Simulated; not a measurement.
# SiBr5: a trial structure relaxed, part 2 of 4

The task: take a trial cell of SiBr5 to zero force and stress.

DFT PBE, scalar-relativistic, plane waves, PAW. Earlier steps stand in the parts before.

## (3) Rough relaxation on the coarse mesh

input.yaml

```yaml
crystal:
  lattice:
    - [4.61324147, 0.0, 0.0]
    - [-2.30662074, 3.99518431, 0.0]
    - [0.0, 0.0, 11.22695434]
  atoms:
    - { symbol: Si, position: [0.0, 0.0, 0.5] }
    - { symbol: Br, position: [0.5, 0.0, 0.0] }
    - { symbol: Br, position: [0.0, 0.5, 0.0] }
    - { symbol: Br, position: [0.5, 0.5, 0.0] }
    - { symbol: Br, position: [0.33333333, 0.66666667, 0.5] }
    - { symbol: Br, position: [0.66666667, 0.33333333, 0.5] }
basis:
  ecutwfc: 420
kpoints:
  mp_grid: { grid: [6, 6, 2] }
hamiltonian:
  xc: pbe
scf:
  occupations: { method: gaussian, width: 0.1 }
  lower_state_search: "off"
output:
  forces: true
  stress: true
  eigenvalues: true
relax:
  adjacent_minimum: "off"
  f_tol: 0.04
  max_steps: 70
  cell: { stress_tol: 0.4 }
```

Started as:

```bash
dft run input.yaml --threads 1 --pin off --max-ram 2560MiB --backend cpu --events-out ev --progress --plain --runs-dir out
```

The program printed:

```text
Warning: RAYON_NUM_THREADS=1 ignored (pool sized by the plan → 1); use --threads N
Engine: dft, x86_64-unknown-linux-gnu
Pseudopotentials: kind: paw
Pseudopotential: Si, paw, valence charge 4, recommended cutoff 420 eV (normal), Si.paw
Pseudopotential: Br, paw, valence charge 7, recommended cutoff 420 eV (normal), Br.paw
Functional definition: PBE
  parameter kappa = 0.804
  parameter beta = 0.06672455060314922
  exchange = pbe_x(kappa = kappa, mu = beta*pi^2/3)
  correlation = pbe_c(beta = beta)
Crystal: 6 atoms, lattice volume = 206.921 Å³
Basis set: ecut = 420 eV, 4075 PW (Γ), exchange–correlation on 64×64×160 points (8 copies of the dense FFT grid, shifted against one another)
Bands: 26, of which v1, the nominal top of the filled ones, is band 20 counted from 1 (19 counted from 0)
Symmetry: 24 space group operations
Space group: P6/mmm (ITA 191), of the structure as read, at distance tolerance 5.9e-5 Å
k-points: 14 of 72
Non-local potential: Si, projectors of the file, l = 0: 2, l = 1: 2, l = 2: 2
Non-local potential: Br, projectors of the file, l = 0: 2, l = 1: 2, l = 2: 2
PAW form: soft (Blöchl's): semilocal exchange-correlation on the pseudo side does not see the compensation charge
PAW one-centre angular grid: Si, 110 points (default); XC on 64 Gauss nodes
PAW one-centre angular grid: Br, 110 points (default); XC on 64 Gauss nodes
Initial density: superposition of atomic densities (neutral atoms: chi_scale 0, normalization atom), corrected by the library's trained network
Initial wavefunctions: pseudopotential atomic-orbital guess
Functional: x = pbe(κ = 0.804, μ = 0.2195149727645171), c = pbe(β = 0.06672455060314922)
SCF iter   1: F=—  HF=-14542.189248 eV  |F-HF|=—  |Δ(HF+E_count)|=         —  Δρ=1.46e-2  dr2=4.43e0  ethr=1.77e-3  ⟨swp⟩=8.3  Hψ=2189  notcnv=0
preconditioner: auto → LDOS  [metal: Δε(μ)=0.071 eV  Ē_g=10.235 eV  σ=0.100 eV  W_gap=0.38  n_scr=36 (ndim 8)  ℏωp=15.7 eV  f_vac=0.302  D(μ)=7.35/eV (n_scr^D=50)  β→1.0]
SCF iter   2: F=—  HF=-14542.084996 eV  |F-HF|=—  |Δ(HF+E_count)|=   1.04e-1  Δρ=6.55e-3  dr2=1.81e-1  ethr=1.77e-3  ⟨swp⟩=2.1  Hψ=542  notcnv=0  defer=11
SCF iter   3: F=—  HF=-14542.076740 eV  |F-HF|=—  |Δ(HF+E_count)|=   8.26e-3  Δρ=3.01e-3  dr2=4.72e-2  ethr=4.64e-4  ⟨swp⟩=2.0  Hψ=435  notcnv=0  defer=14
SCF iter   4: F=—  HF=-14542.071716 eV  |F-HF|=—  |Δ(HF+E_count)|=   5.02e-3  Δρ=1.22e-3  dr2=6.11e-3  ethr=1.21e-4  ⟨swp⟩=2.0  Hψ=474  notcnv=0  defer=14
SCF iter   5: F=—  HF=-14542.071486 eV  |F-HF|=—  |Δ(HF+E_count)|=   2.30e-4  Δρ=5.41e-4  dr2=1.85e-3  ethr=1.57e-5  ⟨swp⟩=1.9  Hψ=360  notcnv=0  defer=14
SCF iter   6: F=—  HF=-14542.071379 eV  |F-HF|=—  |Δ(HF+E_count)|=   1.07e-4  Δρ=1.26e-4  dr2=3.03e-4  ethr=4.73e-6  ⟨swp⟩=1.4  Hψ=358  notcnv=0  defer=14
SCF iter   7: F=—  HF=-14542.071359 eV  |F-HF|=—  |Δ(HF+E_count)|=   2.03e-5  Δρ=4.77e-5  dr2=5.06e-5  ethr=7.77e-7  ⟨swp⟩=1.9  Hψ=383  notcnv=0  defer=14
SCF iter   8: F=—  HF=-14542.071436 eV  |F-HF|=—  |Δ(HF+E_count)|=   7.73e-5  Δρ=7.62e-6  dr2=1.60e-6  ethr=1.30e-7  ⟨swp⟩=2.1  Hψ=479  notcnv=0  defer=14
iter 9 did not close the SCF: its close was put off until two iterations running show no level that it waits for move by more than its bar (scf_convergence_deferred on its scf_iter line)
SCF iter   9: F=-14542.071436 eV  HF=-14542.071436 eV  |F-HF|=5.86e-9  |Δ(HF+E_count)|=   9.86e-9  Δρ=1.24e-6  dr2=8.11e-9  ethr=2.56e-10  ⟨swp⟩=11.3  Hψ=2163  notcnv=0
iter 10 did not close the SCF: its close was put off until two iterations running show no level that it waits for move by more than its bar (scf_convergence_deferred on its scf_iter line)
SCF iter  10: F=-14542.071436 eV  HF=-14542.071436 eV  |F-HF|=1.71e-10  |Δ(HF+E_count)|=  1.86e-10  Δρ=2.30e-7  dr2=2.60e-10  ethr=2.08e-11  ⟨swp⟩=2.0  Hψ=1029  notcnv=0
SCF iter  11: F=-14542.071436 eV  HF=-14542.071436 eV  |F-HF|=3.64e-12  |Δ(HF+E_count)|=  9.09e-12  Δρ=2.54e-8  dr2=4.50e-12  ethr=1.00e-12  ⟨swp⟩=1.1  Hψ=767  notcnv=0
SCF 1 converged in 11 iterations: F = -14542.071436 eV  dr2 = 4.50e-12
relax step   1: F+E_penalty+E_count = -14542.07143589 eV  Δ(F+E_penalty+E_count) = +0.000e0 eV  max|allowed force component| = 5.798e-16 eV/Å  Δτ_max = 0.0000 Å  P = +26.482 GPa  Ω = 206.921 Å³  (11 SCF iters, dr2 threshold 1.00e-7 eV, accepted)
Crystal: 6 atoms, lattice volume = 227.559 Å³
Basis set: ecut = 420 eV, 4423 PW (Γ), exchange–correlation on 64×64×160 points (8 copies of the dense FFT grid, shifted against one another)
Initial density: handed on by an earlier stage of this run
Initial wavefunctions: those handed on with the density
iter 1 solved again at ethr=6.55e-4 eV; its pass at ethr=3.10e-3 eV (dr2=2.55e-1 eV) is discarded
SCF iter   1: F=—  HF=-14546.083365 eV  |F-HF|=—  |Δ(HF+E_count)|=         —  Δρ=6.40e-3  dr2=2.55e-1  ethr=6.55e-4  ⟨swp⟩=1.0  Hψ=2333  notcnv=0
preconditioner: auto → LDOS  [insulator: Δε(μ)=0.268 eV  Ē_g=9.619 eV  σ=0.100 eV  W_gap=0.92  n_scr=36 (ndim 8)  ℏωp=15.0 eV  f_vac=0.323  D(μ)=0.45/eV (n_scr^D=2)  ε∞_Penn≈3.4  β→1.0]
SCF iter   2: F=—  HF=-14546.020201 eV  |F-HF|=—  |Δ(HF+E_count)|=   6.32e-2  Δρ=5.13e-3  dr2=1.36e-1  ethr=6.55e-4  ⟨swp⟩=3.1  Hψ=718  notcnv=0
SCF iter   3: F=—  HF=-14546.005291 eV  |F-HF|=—  |Δ(HF+E_count)|=   1.49e-2  Δρ=2.05e-3  dr2=2.63e-2  ethr=3.49e-4  ⟨swp⟩=2.4  Hψ=680  notcnv=0  defer=10
SCF iter   4: F=—  HF=-14546.001670 eV  |F-HF|=—  |Δ(HF+E_count)|=   3.62e-3  Δρ=1.17e-3  dr2=7.74e-3  ethr=6.74e-5  ⟨swp⟩=1.1  Hψ=344  notcnv=0  defer=11
SCF iter   5: F=—  HF=-14546.000616 eV  |F-HF|=—  |Δ(HF+E_count)|=   1.05e-3  Δρ=3.28e-4  dr2=5.43e-4  ethr=1.98e-5  ⟨swp⟩=2.0  Hψ=458  notcnv=0  defer=11
SCF iter   6: F=—  HF=-14546.000596 eV  |F-HF|=—  |Δ(HF+E_count)|=   1.99e-5  Δρ=1.49e-4  dr2=1.27e-4  ethr=1.39e-6  ⟨swp⟩=2.6  Hψ=590  notcnv=0  defer=11
SCF iter   7: F=—  HF=-14546.000584 eV  |F-HF|=—  |Δ(HF+E_count)|=   1.16e-5  Δρ=2.11e-5  dr2=1.19e-6  ethr=3.26e-7  ⟨swp⟩=2.0  Hψ=395  notcnv=0  defer=11
iter 8 did not close the SCF: its close was put off until two iterations running show no level that it waits for move by more than its bar (scf_convergence_deferred on its scf_iter line)
SCF iter   8: F=-14546.000585 eV  HF=-14546.000585 eV  |F-HF|=2.53e-8  |Δ(HF+E_count)|=   6.00e-7  Δρ=3.74e-6  dr2=3.45e-8  ethr=1.54e-9  ⟨swp⟩=11.3  Hψ=2069  notcnv=0
iter 9 did not close the SCF: its close was put off until two iterations running show no level that it waits for move by more than its bar (scf_convergence_deferred on its scf_iter line)
SCF iter   9: F=-14546.000585 eV  HF=-14546.000585 eV  |F-HF|=1.47e-8  |Δ(HF+E_count)|=   3.79e-8  Δρ=2.01e-6  dr2=2.17e-8  ethr=8.85e-11  ⟨swp⟩=2.0  Hψ=1148  notcnv=0
SCF iter  10: F=-14546.000585 eV  HF=-14546.000585 eV  |F-HF|=1.27e-10  |Δ(HF+E_count)|=   2.50e-9  Δρ=2.69e-7  dr2=4.18e-10  ethr=5.57e-11  ⟨swp⟩=2.0  Hψ=1003  notcnv=0
SCF 2 converged in 10 iterations: F = -14546.000585 eV  dr2 = 4.18e-10
relax step   2: F+E_penalty+E_count = -14546.00058512 eV  Δ(F+E_penalty+E_count) = -3.929e0 eV  max|allowed force component| = 7.401e-17 eV/Å  Δτ_max = 0.0000 Å  P = +14.942 GPa  Ω = 227.559 Å³  energy of the carried Pulay correction = -1.812e-3 eV  (10 SCF iters, dr2 threshold 6.00e-7 eV, accepted)
Crystal: 6 atoms, lattice volume = 249.148 Å³
Basis set: ecut = 420 eV, 4927 PW (Γ), exchange–correlation on 64×64×160 points (8 copies of the dense FFT grid, shifted against one another)
iter 1 solved again at ethr=2.44e-4 eV; its pass at ethr=3.10e-3 eV (dr2=9.50e-2 eV) is discarded
SCF iter   1: F=—  HF=-14548.233192 eV  |F-HF|=—  |Δ(HF+E_count)|=         —  Δρ=3.84e-3  dr2=9.46e-2  ethr=2.44e-4  ⟨swp⟩=1.0  Hψ=2297  notcnv=0
preconditioner: auto → LDOS  [insulator: Δε(μ)=0.204 eV  Ē_g=9.023 eV  σ=0.100 eV  W_gap=0.80  n_scr=36 (ndim 8)  ℏωp=14.3 eV  f_vac=0.327  D(μ)=1.02/eV (n_scr^D=2)  ε∞_Penn≈3.5  β→1.0]
SCF iter   2: F=—  HF=-14548.209136 eV  |F-HF|=—  |Δ(HF+E_count)|=   2.41e-2  Δρ=2.97e-3  dr2=4.11e-2  ethr=2.43e-4  ⟨swp⟩=2.9  Hψ=758  notcnv=0
SCF iter   3: F=—  HF=-14548.200087 eV  |F-HF|=—  |Δ(HF+E_count)|=   9.05e-3  Δρ=7.58e-4  dr2=3.10e-3  ethr=1.05e-4  ⟨swp⟩=2.7  Hψ=734  notcnv=0  defer=8
SCF iter   4: F=—  HF=-14548.199728 eV  |F-HF|=—  |Δ(HF+E_count)|=   3.59e-4  Δρ=3.00e-4  dr2=3.27e-4  ethr=7.95e-6  ⟨swp⟩=2.0  Hψ=535  notcnv=0  defer=8
SCF iter   5: F=—  HF=-14548.199754 eV  |F-HF|=—  |Δ(HF+E_count)|=   2.65e-5  Δρ=6.20e-5  dr2=1.47e-5  ethr=8.38e-7  ⟨swp⟩=2.1  Hψ=598  notcnv=0  defer=8
SCF iter   6: F=—  HF=-14548.199762 eV  |F-HF|=—  |Δ(HF+E_count)|=   7.19e-6  Δρ=1.77e-5  dr2=1.71e-6  ethr=3.76e-8  ⟨swp⟩=2.0  Hψ=616  notcnv=0  defer=8
iter 7 did not close the SCF: its close was put off until two iterations running show no level that it waits for move by more than its bar (scf_convergence_deferred on its scf_iter line)
SCF iter   7: F=-14548.199763 eV  HF=-14548.199763 eV  |F-HF|=3.63e-9  |Δ(HF+E_count)|=   1.01e-6  Δρ=4.49e-6  dr2=6.36e-8  ethr=1.54e-9  ⟨swp⟩=10.6  Hψ=1955  notcnv=0
iter 8 did not close the SCF: its close was put off until two iterations running show no level that it waits for move by more than its bar (scf_convergence_deferred on its scf_iter line)
SCF iter   8: F=-14548.199763 eV  HF=-14548.199763 eV  |F-HF|=1.99e-9  |Δ(HF+E_count)|=   1.54e-8  Δρ=9.46e-7  dr2=2.50e-9  ethr=1.63e-10  ⟨swp⟩=2.4  Hψ=1215  notcnv=0
SCF iter   9: F=-14548.199763 eV  HF=-14548.199763 eV  |F-HF|=1.55e-10  |Δ(HF+E_count)|=   2.49e-9  Δρ=2.04e-7  dr2=1.93e-10  ethr=6.41e-12  ⟨swp⟩=1.2  Hψ=1034  notcnv=0
SCF 3 converged in 9 iterations: F = -14548.199763 eV  dr2 = 1.93e-10
relax step   3: F+E_penalty+E_count = -14548.19976254 eV  Δ(F+E_penalty+E_count) = -2.199e0 eV  max|allowed force component| = 4.441e-16 eV/Å  Δτ_max = 0.0000 Å  P = +7.356 GPa  Ω = 249.148 Å³  energy of the carried Pulay correction = -3.544e-3 eV  (9 SCF iters, dr2 threshold 6.00e-7 eV, accepted)
[... 16 lines left out ...]
relax step   4: F+E_penalty+E_count = -14549.20664372 eV  Δ(F+E_penalty+E_count) = -1.007e0 eV  max|allowed force component| = 6.600e-16 eV/Å  Δτ_max = 0.0000 Å  P = +2.482 GPa  Ω = 271.464 Å³  energy of the carried Pulay correction = -5.190e-3 eV  (9 SCF iters, dr2 threshold 6.00e-7 eV, accepted)
[... 13 lines left out ...]
relax step   5: F+E_penalty+E_count = -14549.40964796 eV  Δ(F+E_penalty+E_count) = -2.030e-1 eV  max|allowed force component| = 4.379e-16 eV/Å  Δτ_max = 0.0000 Å  P = +0.460 GPa  Ω = 271.871 Å³  energy of the carried Pulay correction = -5.417e-3 eV  (7 SCF iters, dr2 threshold 6.00e-7 eV, accepted)
[... 11 lines left out ...]
relax step   6: F+E_penalty+E_count = -14549.42108869 eV  Δ(F+E_penalty+E_count) = -1.144e-2 eV  max|allowed force component| = 5.798e-16 eV/Å  Δτ_max = 0.0000 Å  P = +0.000 GPa  Ω = 270.220 Å³  energy of the carried Pulay correction = -5.373e-3 eV  (6 SCF iters, dr2 threshold 6.00e-7 eV, accepted)
[... 11 lines left out ...]
relax step   7: F+E_penalty+E_count = -14549.46642623 eV  Δ(F+E_penalty+E_count) = -4.534e-2 eV  max|allowed force component| = 6.661e-16 eV/Å  Δτ_max = 0.0000 Å  P = +0.261 GPa  Ω = 270.220 Å³  stress off target by 4.11e-1 GPa  SCF on the basis re-selected at this cell (its energy is not comparable with the rows above)  (6 SCF iters)
[... 12 lines left out ...]
relax step   8: F+E_penalty+E_count = -14549.47072979 eV  Δ(F+E_penalty+E_count) = -4.304e-3 eV  max|allowed force component| = 4.441e-16 eV/Å  Δτ_max = 0.0000 Å  P = +0.006 GPa  Ω = 268.106 Å³  energy of the carried Pulay correction = +7.454e-5 eV  (6 SCF iters, dr2 threshold 4.23e-7 eV, accepted)
iter 1 solved again at ethr=2.15e-7 eV; its pass at ethr=3.10e-3 eV (dr2=8.37e-5 eV) is discarded
SCF iter   1: F=—  HF=-14549.470554 eV  |F-HF|=—  |Δ(HF+E_count)|=         —  Δρ=7.21e-6  dr2=5.39e-8  ethr=2.15e-7  ⟨swp⟩=4.1  Hψ=3175  notcnv=0
eigensolver tolerance schedule: the retry pair's looser diagonalisation over-reported the residual by 1551.74 of it (diagonalisation noise at 0.12 of the residual, at the tolerance the schedule requests for it); recorded, not acted on — ethr = c·dr2/N_el stays at c = 1.0e-1
preconditioner: auto → LDOS  [insulator: Δε(μ)=0.280 eV  Ē_g=8.482 eV  σ=0.100 eV  W_gap=0.61  n_scr=36 (ndim 8)  ℏωp=14.1 eV  f_vac=0.272  D(μ)=2.33/eV (n_scr^D=4)  ε∞_Penn≈3.8  β→1.0]
SCF iter   2: F=—  HF=-14549.470653 eV  |F-HF|=—  |Δ(HF+E_count)|=   9.87e-5  Δρ=3.13e-6  dr2=6.46e-8  ethr=1.38e-10  ⟨swp⟩=3.1  Hψ=887  notcnv=0
SCF iter   3: F=-14549.470653 eV  HF=-14549.470653 eV  |F-HF|=1.02e-10  |Δ(HF+E_count)|=   5.83e-9  Δρ=8.15e-7  dr2=2.96e-9  ethr=9.85e-12  ⟨swp⟩=7.0  Hψ=2061  notcnv=0
SCF 9 converged in 3 iterations: F = -14549.470653 eV  dr2 = 2.96e-9
relax step   9: F+E_penalty+E_count = -14549.47065265 eV  Δ(F+E_penalty+E_count) = +7.713e-5 eV  max|allowed force component| = 5.181e-16 eV/Å  Δτ_max = 0.0000 Å  P = +0.006 GPa  Ω = 268.106 Å³  stress off target by 3.98e-2 GPa  SCF on the basis re-selected at this cell (its energy is not comparable with the rows above)  (3 SCF iters)
basis re-selected at this cell: Δ(F+E_penalty+E_count) = +7.713e-5 eV, ΔP = +0.001 GPa vs the last step (what re-selecting the basis moved, of the pressure what is left beyond the Pulay correction that the steps carried, after the strain that the cell walked since its last selection, with what the two solves' SCF thresholds leave and, on support functions, any second-order correction that the steps lacked; it is no measure of the basis error at this ecutwfc). This SCF's stress stands 3.98e-2 GPa from its target on what of the cell is left free (relax.cell.stress_tol is 4.00e-1 GPa) and its largest allowed force component is 5.18e-16 eV/Å (relax.f_tol is 4.00e-2 eV/Å): within both
SCF converged after 3 iterations
Free energy (F): -14549.470653 eV
Harris-Foulkes:  -14549.470653 eV  (|F-HF|=1.02e-10)
Internal energy: -14549.459010 eV  (E = F + TS)
E sigma→0 (E₀):  -14549.464831 eV
Entropy (-TS):   -0.011643 eV (-1.941 meV/atom)
Fermi energy:    0.692265 eV
--- Per-component energies (eV) ---
  E_band       = -210.170534
  E_kinetic    = 691.171842
  E_local      = -1823.267575  (includes V_loc(G=0)·N_el)
  E_nonlocal   = 377.767313
  E_hartree    = 577.745108
  E_xc         = -1366.978463
  E_vxc        = -550.748237  (∫ρ·V_xc dr)
  E_paw        = -11745.941266  (= ΣΔE_a)
  E_vpaw       = -60.583793  (= ΣTr[D̂ρ^β])
  E_aug_tail   = 0.000010  (compensation charges beyond the density's cutoff)
  E_ewald      = -1259.955978
  E_smearing   = -0.011643  (= −TS)
  E_closure    = 0.000000  (closes the sum)
  Σ components = -14549.470653   (vs F -14549.470653, Δ=0.00e0)
--- Forces (eV/Å), atoms counted from 1 ---
  atom   1  Si     0.00000000     0.00000000     0.00000000
  atom   2  Br     0.00000000     0.00000000     0.00000000
  atom   3  Br     0.00000000     0.00000000     0.00000000
  atom   4  Br     0.00000000     0.00000000     0.00000000
  atom   5  Br    -0.00000000    -0.00000000     0.00000000
  atom   6  Br     0.00000000     0.00000000     0.00000000
  max |Σ_I F_I| component: 7.40e-17 eV/Å
--- Stress (GPa, compression-positive) ---
        0.029457      -0.000000       0.000000
       -0.000000       0.029457       0.000000
        0.000000       0.000000      -0.039760
  P = ⅓ Tr σ = 0.0064 GPa (0.064 kbar)
--- Band table (eV; the first three rows and the last of 14) ---
  k-point 0: bands = ["-16.3583", "-13.8908", "-13.5940", "-13.5940", "-12.6241", "-6.9157", "-5.8872", "-4.3256", "-4.3256", "-3.5555", "-2.5978", "-2.5978", "-1.9698", "-1.6301", "-1.6301", "-1.0184", "-1.0184", "-0.3014", "1.3047", "1.4267", "2.2921", "2.2921", "3.5325", "3.5325", "4.3762", "5.8361"]
  k-point 1: bands = ["-16.3583", "-13.8908", "-13.5940", "-13.5940", "-12.6241", "-6.9157", "-5.8874", "-4.3256", "-4.3256", "-3.5442", "-2.5981", "-2.5981", "-1.9951", "-1.6302", "-1.6302", "-1.0176", "-1.0176", "-0.3007", "1.3047", "1.4190", "2.2921", "2.2921", "3.5322", "3.5322", "4.8812", "5.6155"]
  k-point 2: bands = ["-16.2458", "-13.8633", "-13.8204", "-13.6105", "-12.7078", "-6.4915", "-6.0734", "-4.2746", "-4.0442", "-3.4433", "-2.9486", "-2.6519", "-1.8628", "-1.2423", "-1.0818", "-1.0339", "-0.8296", "-0.3969", "0.8018", "1.2952", "1.3804", "2.1429", "2.8162", "3.3858", "4.6270", "6.1931"]
  k-point 13: bands = ["-15.2715", "-15.2715", "-13.7007", "-13.2837", "-13.2837", "-6.7731", "-4.0484", "-4.0484", "-3.4095", "-2.4927", "-2.4927", "-2.0408", "-2.0408", "-1.8329", "-1.1326", "-1.0834", "-1.0834", "-0.7441", "-0.7441", "0.2483", "0.7118", "0.7339", "2.8903", "2.8903", "6.6541", "6.9341"]
--- Relaxed structure (7 steps of the walk, 7 accepted, 2 SCFs on fresh bases) ---
  F+E_penalty+E_count = -14549.47065265 eV   max|allowed force component| = 5.181e-16 eV/Å   (the final SCF, on the basis selected at the relaxed cell)
  cell:  # Å, volume = 268.1061 Å³
    - [5.491108790945702, 3.436079714756845e-9, 0.0]
    - [-2.7455543984485837, 4.755439706184993, 0.0]
    - [0.0, 0.0, 10.267293262637121]
  atoms:
    - { symbol: Si, position: [-8.832715204274276e-34, -1.231938400904903e-33, 0.5] }
    - { symbol: Br, position: [0.5, 5.169878828456423e-26, 0.0] }
    - { symbol: Br, position: [0.0, 0.5, 0.0] }
    - { symbol: Br, position: [0.5, 0.5000000000000001, 0.0] }
    - { symbol: Br, position: [0.3333333333333333, 0.6666666666666667, 0.5] }
    - { symbol: Br, position: [0.6666666666666667, 0.3333333333333334, 0.5] }
```

Run time: 1.9 min. Hardware: 1 thread of Intel Xeon at 2.50GHz (Skylake/Cascade Lake), shared host; peak memory 0.5 GiB.

Relaxation path:

| step | energy from step 1 (eV/cell) | largest force component (eV/Å) | pressure (GPa) | volume (Å³) |
| --- | --- | --- | --- | --- |
| 1 | 0.0000 | 0.0000 | 26.48 | 206.92 |
| 2 | -3.9291 | 0.0000 | 14.94 | 227.56 |
| 3 | -6.1283 | 0.0000 | 7.36 | 249.15 |
| 4 | -7.1352 | 0.0000 | 2.48 | 271.46 |
| 5 | -7.3382 | 0.0000 | 0.46 | 271.87 |
| 6 | -7.3497 | 0.0000 | 0.00 | 270.22 |
| 7 | -7.3950 | 0.0000 | 0.26 | 270.22 |
| 8 | -7.3993 | 0.0000 | 0.01 | 268.11 |
| 9 | -7.3992 | 0.0000 | 0.01 | 268.11 |

Step 1 is the start. Steps 7, 9 each repeat the geometry before them on a plane-wave basis chosen anew, so the energy can jump there without any move.

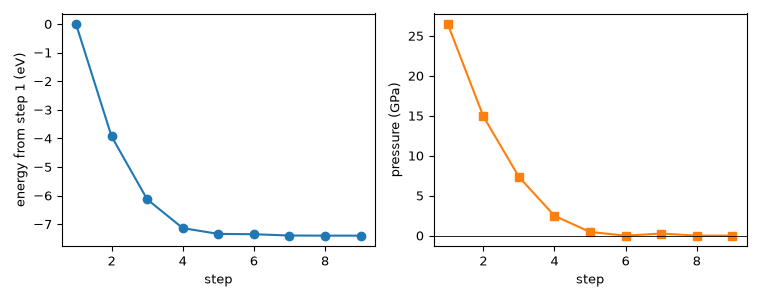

Energy and pressure along the relaxation.

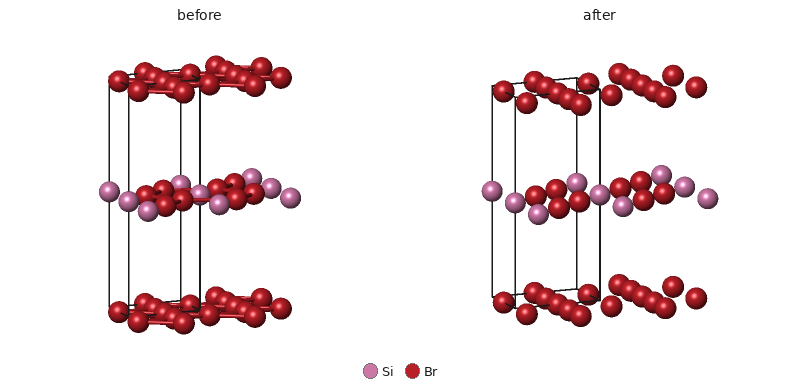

The structure before (left) and after (right) the relaxation, drawn at the same scale.

|  | before | after | change |
| --- | --- | --- | --- |
| a (Å) | 4.613 | 5.491 | +19.0 % |
| b (Å) | 4.613 | 5.491 | +19.0 % |
| c (Å) | 11.227 | 10.267 | -8.5 % |
| volume (Å³/atom) | 34.49 | 44.68 | +29.6 % |
| shortest distance (Å) | 2.307 | 2.746 | +19.0 % |
| space group (0.01 Å) | P6/mmm | P6/mmm | same |

The end holds layers, chains or molecules that no bond joins, and this functional has no dispersion term, so the space between them comes out too large.

Forces and stress were held to the start's 24 operations: a distortion of lower symmetry was not tested.

[end of part 2 of 4]
